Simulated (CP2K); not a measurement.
Consider cyclopentenone at its PBE geometry (Å).

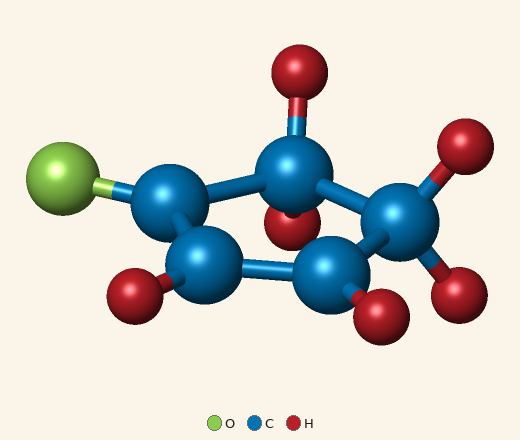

The molecule (oxygen green, carbon blue, hydrogen red).

```xyz
12

O     2.4537    0.3413   -0.6206
C     1.2617    0.2596   -0.3380
C     0.5178   -1.0228    0.0762
C    -0.9352   -0.5887    0.3327
C    -0.9370    0.8894    0.0449
C     0.2695    1.3581   -0.3265
H     0.6103   -1.7632   -0.7297
H     1.0048   -1.4562    0.9596
H    -1.2646   -0.7839    1.3652
H    -1.6588   -1.1095   -0.3138
H    -1.8416    1.4919    0.1362
H     0.5195    2.3841   -0.5861
```

Method: CP2K XAS_TDP, all-electron GAPW, PBEh(45%), aug-cc-pVDZ, TDA, no relativity.

Predict the bright core excitations at the O K edge.

Leading lines: O1 526.41 eV. The leading line of an atom is its first one with 35 % of the strongest within 2.5 eV of its lowest line over the strength cut. 

The first six lines of each atom with a strength over 0.0015:

| atom | energy (eV) | states | strength, one atom |
| --- | --- | --- | --- |
| O1 (bonded to C) | 526.41 | 1 | 0.0398 |
|  | 532.05 | 1 | 0.0021 |
|  | 533.88 | 1 | 0.0025 |
|  | 534.34 | 1 | 0.0018 |
|  | 535.45 | 1 | 0.0062 |
|  | 535.80 | 1 | 0.0049 |

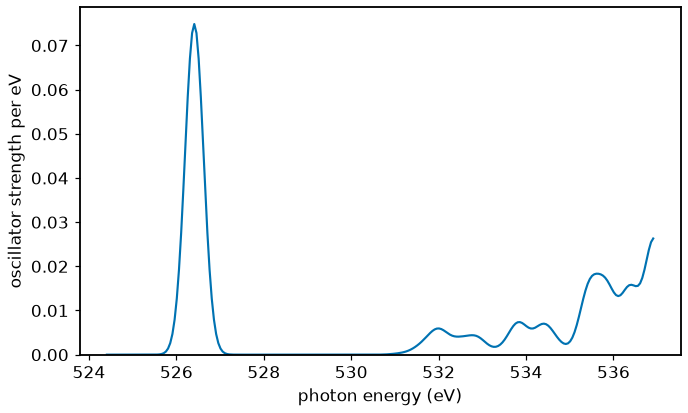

All atoms added, broadened by 0.5 eV.

Lines are vertical, at one geometry, with no vibrational structure. Without a correction of the core level, line positions, and the gaps between valence and Rydberg lines, follow the share of exact exchange. At this level such K lines come out 3 to 6 eV under measured ones. These values hold no scalar relativity, about 0.4 eV for O 1s. Rydberg lines, and the discretised continuum above threshold, depend on the basis and the box.

Run time: 71 s on 2 threads of Arm Neoverse V2, shared host (CP2K, core-level spectrum, PBEh(45%), all-electron, C5H6O, 12 atoms, basis aug-cc-pVDZ).

[Banner, clock and machine lines of the logs are left out without a mark of their own.]

[Logs are printed without paths, hosts, clocks, repeated set-up lines and the standing remarks that a program may print on its own settings, such as how far it seeks lower states.]

[Hosts, paths, dates, database ids (printed as entryN), source tags and the programs' standing remarks are cut or masked in the printed files.]
